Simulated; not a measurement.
Input file:

```
crystal:
  periodic: [false, false, false]
  atoms:
    - { symbol: B, position_ang: [-0.7953, 0.8879, -1.01] }
    - { symbol: Si, position_ang: [0.3051, -0.4917, -0.3727] }
    - { symbol: C, position_ang: [0.4489, -0.4071, 1.4493] }
    - { symbol: O, position_ang: [-0.0171, 0.4707, 2.0959] }
    - { symbol: H, position_ang: [-1.0616, 1.0225, -2.1957] }
    - { symbol: H, position_ang: [-1.325, 1.716, -0.2652] }
    - { symbol: H, position_ang: [1.6633, -0.3519, -0.9849] }
    - { symbol: H, position_ang: [-0.2302, -1.7709, -0.7533] }
    - { symbol: H, position_ang: [1.1004, -1.1218, 2.0196] }
basis:
  gaussian: { orbitals: "6-31G" }
hamiltonian:
  xc: pbe0
relax:
  f_tol: 0.02
  max_steps: 40
scf:
  lower_state_search: "off"
output:
  orbitals: {}
```

Run with:

```sh
dft run input.yaml --threads 1 --pin off --max-ram 2048MiB --backend cpu --events-out ev --progress --plain --runs-dir out
```

The fields are those of the relaxed geometry.

Theory: RKS PBE0/6-31G.

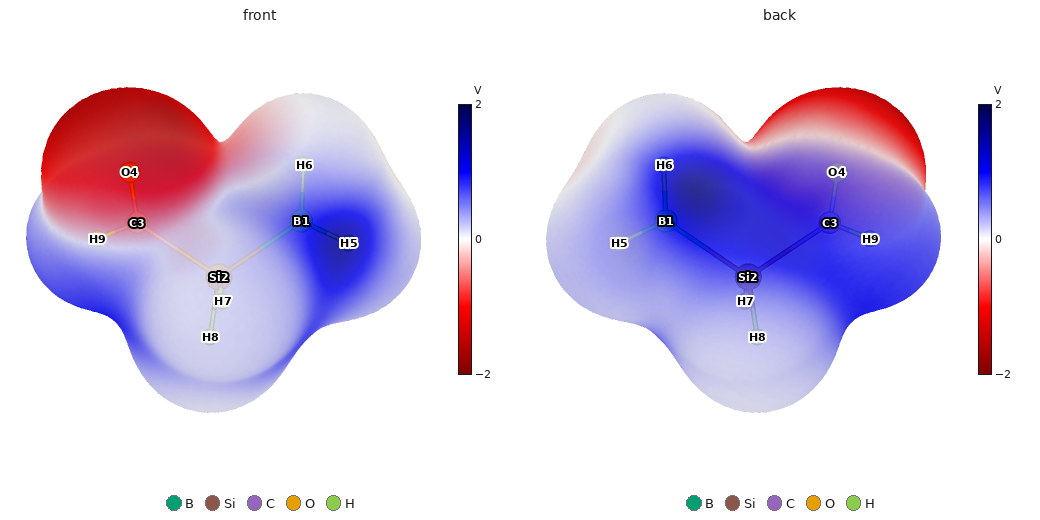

CH5BOSi (SMILES B[SiH2]C=O). The electrostatic potential painted on the density surface at 0.001 e/bohr³, seen from the front and from behind; the colour scale runs from red (negative) to blue (positive).

> Which sites attract a positive test charge, and which a negative one?

A positive charge is drawn to the negative regions and a negative charge to the positive ones. The most negative region (about −1.6 V) lies over O4, the most positive (about +1.5 V) over B1. O4 is a likely acceptor of a hydrogen bond.

Cost: the PBE0/6-31G relaxation behind this (9 atoms in its input) took 52 s of wall time on one thread of Arm Neoverse V1, with a peak memory of 0.14 GiB. The host was shared, and the program was a development build.
